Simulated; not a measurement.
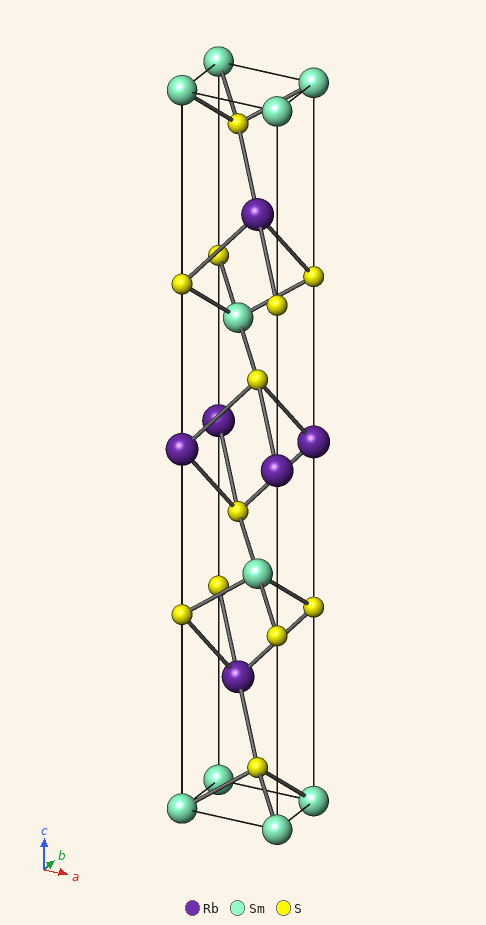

This ball-and-stick model is shown slightly off an axis. The conventional unit cell is outlined; an atom on or near a face, edge or corner is repeated at each equivalent position.

Sticks mark Rb–S up to 4.23 Å, S–Sm up to 3.59 Å (cut-off distances).

> What is the formula unit?

RbSmS₂. The cell holds 3 Rb, 3 Sm, 6 S, counting shared atoms by their share.

> What is the name of this structure type?

Α-NaFeO₂ type.

> What extended units do the bonds make?

With all bonds counted the structure is a three-dimensional framework. Leaving out the bonds to Rb, what remains is SmS2 layers parallel to (001).

Origin of the cell: a structure type known for this compound. It was relaxed at fixed volume with DFT PBE, scalar-relativistic, plane waves, PAW.

Run time: the PBE fixed-volume relaxation behind this (4 atoms in its input) needed 2.2 min of wall time on 2 threads of Arm Neoverse V2, with a peak memory of 0.79 GiB. The host was shared, and the program was a development build.
